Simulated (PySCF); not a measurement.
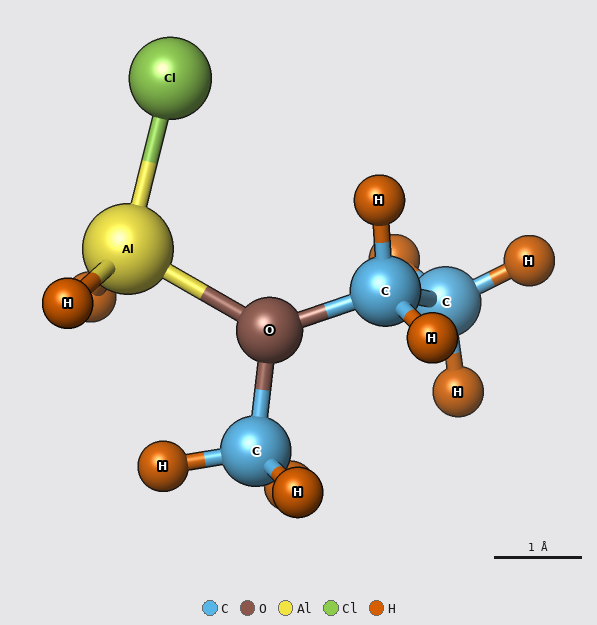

Fig. 1: The input geometry (ball-and-stick view, seen at a tilt). Sticks mark near contacts.

Run report: C3H10AlClO, excited-state calculation

- system: C3H10AlClO, SMILES CC[O+](C)[AlH2-][Cl]
- method: TDDFT PBE0/def2-SVPD, vertical, gas phase, core orbitals frozen in the response (PySCF 2.14.0)

The geometry comes from this level: GFN2-xTB.

## Log
```
coarse grid: 13792 points
cycle   1  E = -897.2545421919  dE =  3.853e-01  |g| = 4.396e-01  |ddm| = 5.225e+00
cycle   2  E = -897.2500459261  dE =  4.496e-03  |g| = 4.986e-01  |ddm| = 1.206e+00
cycle   3  E = -897.2982990121  dE = -4.825e-02  |g| = 8.674e-02  |ddm| = 5.863e-01
cycle   4  E = -897.2995994511  dE = -1.300e-03  |g| = 2.755e-02  |ddm| = 1.184e-01
cycle   5  E = -897.2997722808  dE = -1.728e-04  |g| = 4.806e-03  |ddm| = 4.364e-02
cycle   6  E = -897.2997778492  dE = -5.568e-06  |g| = 1.067e-03  |ddm| = 8.873e-03
final grid: 122192 points
cycle   7  E = -897.4112179094  dE = -3.903e-05  |g| = 1.025e-02  |ddm| = 1.176e-01
cycle   8  E = -897.4112014454  dE =  1.646e-05  |g| = 1.405e-02  |ddm| = 2.505e-02
cycle   9  E = -897.4112394019  dE = -3.796e-05  |g| = 1.323e-03  |ddm| = 1.309e-02
cycle  10  E = -897.4112397993  dE = -3.974e-07  |g| = 1.658e-04  |ddm| = 1.721e-03
cycle  11  E = -897.4112398053  dE = -5.990e-09  |g| = 4.541e-05  |ddm| = 3.613e-04
cycle  12  E = -897.4112398058  dE = -4.979e-10  |g| = 1.072e-05  |ddm| = 1.127e-04
```

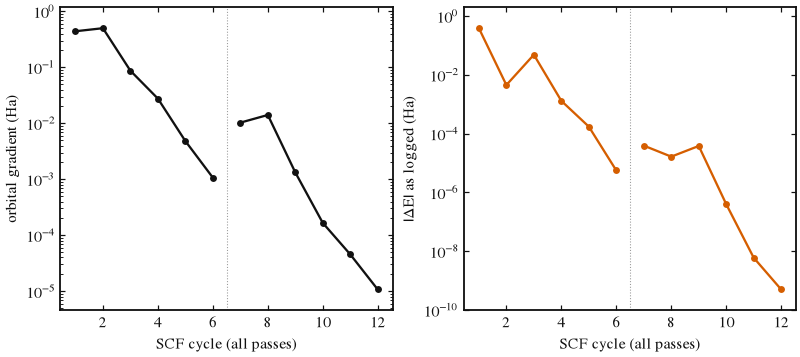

Fig. 2: Convergence of the self-consistent field: orbital gradient and size of the energy change against the SCF cycle. The dotted line marks the change from a coarse to the final integration grid. The first 6 cycles use a coarse grid, the final grid takes over at cycle 7, and the field converges after 12 cycles in all.

```
converged SCF energy = -897.4112398058

Static polarisability (au): isotropic 82.565, principal 74.258 85.134 88.304

Singlet excitations
state   eV       nm        f      main configurations
  1   6.5464    189.4   0.02165   H->L 0.81
  2   6.7452    183.8   0.00302   H->L+1 0.58, H->L+2 0.24, H->L 0.15
  3   6.8829    180.1   0.00018   H->L+2 0.62, H->L+1 0.28
  4   7.4110    167.3   0.04325   H->L+3 0.75, H->L+4 0.17
  5   7.5012    165.3   0.02719   H->L+4 0.73, H->L+3 0.20
  6   7.8309    158.3   0.00255   H->L+5 0.85

Triplet excitations (Tamm-Dancoff, eV): 6.1993 6.5428
```

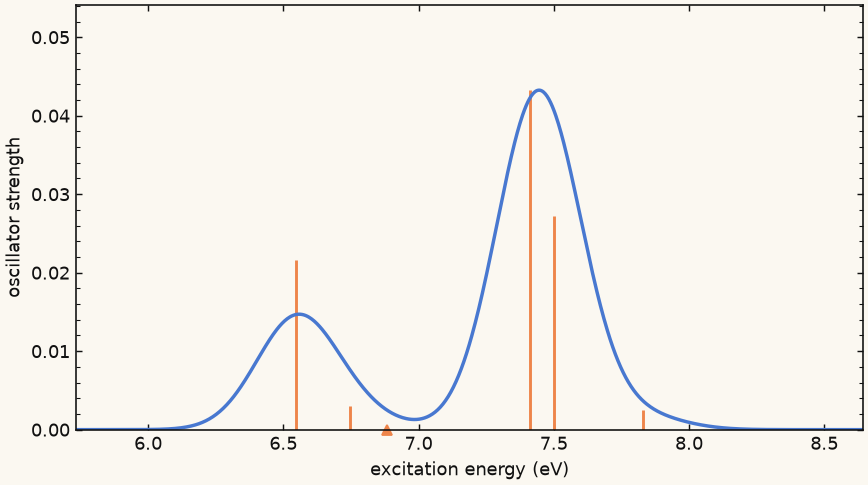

Fig. 3: Computed excitations as sticks (degenerate states added up, dark ones marked on the axis), with a Gaussian envelope of 0.35 eV full width at half maximum, scaled to the tallest. Of the 6 states the lowest lies at 6.55 eV (f = 0.022); the strongest line is at 7.41 eV, or 167 nm (f = 0.043).

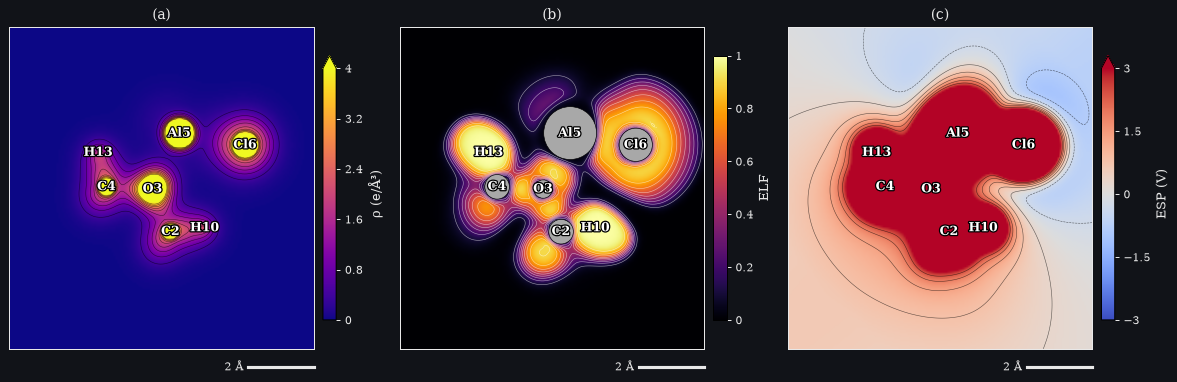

Fig. 4: (a) total electron density; (b) ELF; (c) molecular electrostatic potential on the plane of atoms O3, Al5 and Cl6. Grey discs, where drawn, cover atomic cores. The section cuts through C, O, Al, Cl and H sites. C–O (1.41 Å): ρ is about 2 e/Å³ halfway, with its minimum of 1.7 e/Å³ about 0.5 Å from C; the ELF peaks at about 0.90 between the atoms, which marks a polar covalent bond.

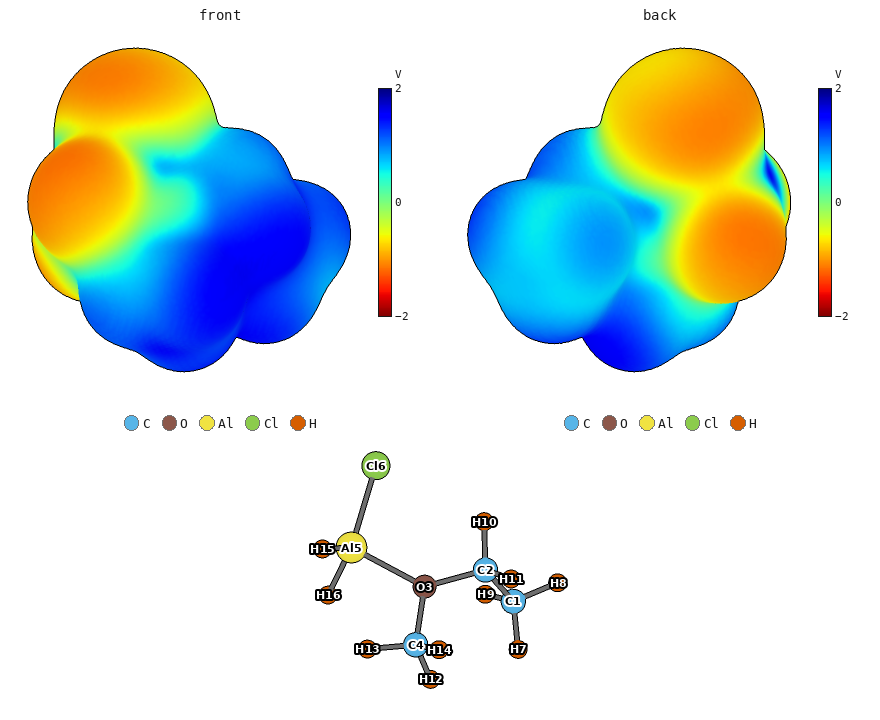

Fig. 5: The electrostatic potential painted on the density surface at 0.002 e/bohr³, seen at a tilt and from behind; red is negative and blue positive. The bare structure is drawn below in the same view. Its dipole moment is 6.07 D.

The run was set up as follows.

## The input
```
{"job": {"kind": "uv", "xc": "PBE0", "basis": "def2-SVPD", "nstates": 6, "ntriplets": 2}, "charge": 0, "multiplicity": 1}
C      1.815695    -0.655753    -0.428805
C      0.831306    -0.421279     0.707679
O     -0.425763     0.067559     0.255950
C     -1.246503    -0.881175    -0.394725
Al    -1.144236     1.830605     0.205547
Cl     0.215353     3.006826     1.178293
H      1.499515    -1.474014    -1.071176
H      2.790325    -0.901668    -0.016804
H      1.904096     0.250084    -1.024470
H      1.212429     0.359004     1.371414
H      0.672115    -1.340025     1.285750
H     -0.796561    -1.228907    -1.325754
H     -2.179103    -0.363190    -0.617635
H     -1.445014    -1.730576     0.263991
H     -2.481535     1.513076     0.945030
H     -1.229718     1.978376    -1.345694
```

The first line tells a small driver script what to run in PySCF; the rest is the geometry in Å.

Run as:
```bash
OMP_NUM_THREADS=1 python <driver script> task.json out
```

## Results in brief

- outcome: converged
- total energy: −897.411240 hartree
- HOMO: −7.25 eV
- LUMO: 0.20 eV
- dipole moment: 6.07 D
- mean polarisability: 82.57 a.u.
- lowest singlet excitation: 6.55 eV
- hardware: 1 CPU thread, shared host
- wall time: 43 s
- peak memory: 0.83 GiB

Hardware used: one thread of Intel Xeon Platinum 8259CL. The machine was shared with other jobs.
